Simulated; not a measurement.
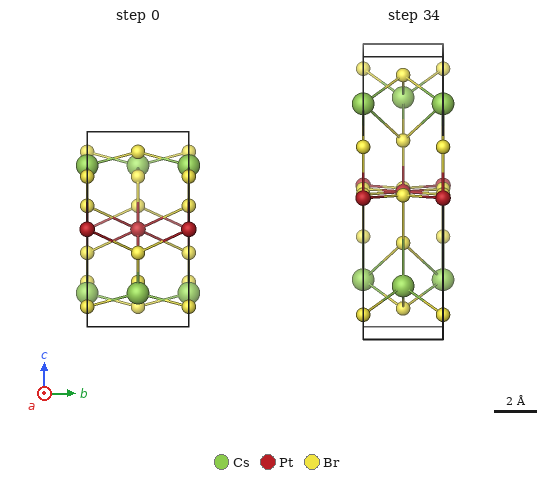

The structure of a crystal of Cs2PtBr6 (built on the V2CdO6-12 type type) before (left) and after (right) a relaxation, at one scale.

A ball-and-stick model of the conventional cell (2 times the calculation's cell), seen along the a axis. Lengths and directions refer to the drawn axes.

Method: DFT, PBEsol, plane waves, PAW.

Input file:
```yaml
crystal:
  lattice:
    - [6.76636792, -2.46823095, 0.0]
    - [6.76636792, 2.46823095, 0.0]
    - [-2.20735602, 0.0, 9.46934882]
  atoms:
    - { symbol: Cs, position: [0.23287084, 0.23287084, 0.17292233] }
    - { symbol: Cs, position: [0.76712916, 0.76712916, 0.82707767] }
    - { symbol: Pt, position: [0.0, 0.0, 0.5] }
    - { symbol: Br, position: [0.08023226, 0.08023226, 0.22937394] }
    - { symbol: Br, position: [0.24898911, 0.24898911, 0.89698705] }
    - { symbol: Br, position: [0.75101089, 0.75101089, 0.10301295] }
    - { symbol: Br, position: [0.35901956, 0.35901956, 0.37937962] }
    - { symbol: Br, position: [0.64098044, 0.64098044, 0.62062038] }
    - { symbol: Br, position: [0.91976774, 0.91976774, 0.77062606] }
kpoints:
  mp_grid: { grid: [4, 4, 2] }
hamiltonian:
  xc: pbesol
scf:
  occupations: { method: fermi_dirac, width: 0.03 }
relax:
  f_tol: 0.01
  cell: {}
  max_steps: 120
output:
  write_density: true
  write_potential: true
  elf: true
  volumetric_format: npy
```

Launched with:
```bash
dft run input.yaml --threads 4 --pin off --max-ram 4608MiB --backend cpu --events-out ev --progress --plain --runs-dir out
```

Summarise the run.

The run was cut off at its time limit before the relaxation converged, so the last structure is only a point on the way. Over 32 accepted moves (34 points after the start) the energy falls by 2532 meV per atom. Largest force component: 11 eV/Å at the start, 0.015 eV/Å at the end. Pressure: 20.93 GPa at the start and 0.04 GPa at the end. The line search rejected the trial step at point 32 of the run. At 1 point the geometry stayed and the basis and grid were re-selected for the new cell (energy shift of 23.3 meV per atom at most each time). The largest moves relative to the cell, 2.20 Å, are those of Br4 and Br9. Br4 goes along [−3 0 2]. Largest moves by element: Br 2.20 Å, Cs 0.54 Å. Pt stays in place. The volume changes by −2.3 %, with a 13.533 → 11.732 Å (−13.3 %), b 4.936 → 3.877 Å (−21.5 %), c 9.723 → 13.932 Å (+43.3 %), β 103.1° → 102.7°. Some distances before and after: Cs1–Br6 6.401 → 3.500 Å, Cs1–Br7 2.321 → 4.588 Å, Br7–Br8 4.842 → 3.251 Å, Cs1–Br4 2.255 → 3.796 Å. New bonds form: Cs1–Br4 (5.23 → 3.76 Å), Cs1–Br6 (6.40 → 3.50 Å), Cs2–Br5 (6.40 → 3.50 Å), Cs2–Br9 (5.23 → 3.76 Å). Among the angles between lasting bonds that change: Br5–Cs2–Br5 145.2° → 67.7°, Cs1–Br6–Cs1 145.2° → 67.7°, Br5–Cs2–Br9 102.2° → 145.9°. The space group stays C2/m (No. 12). The run took 5.7 min on 4 threads of AMD EPYC (Zen 3) (shared host), peak memory 0.92 GiB.
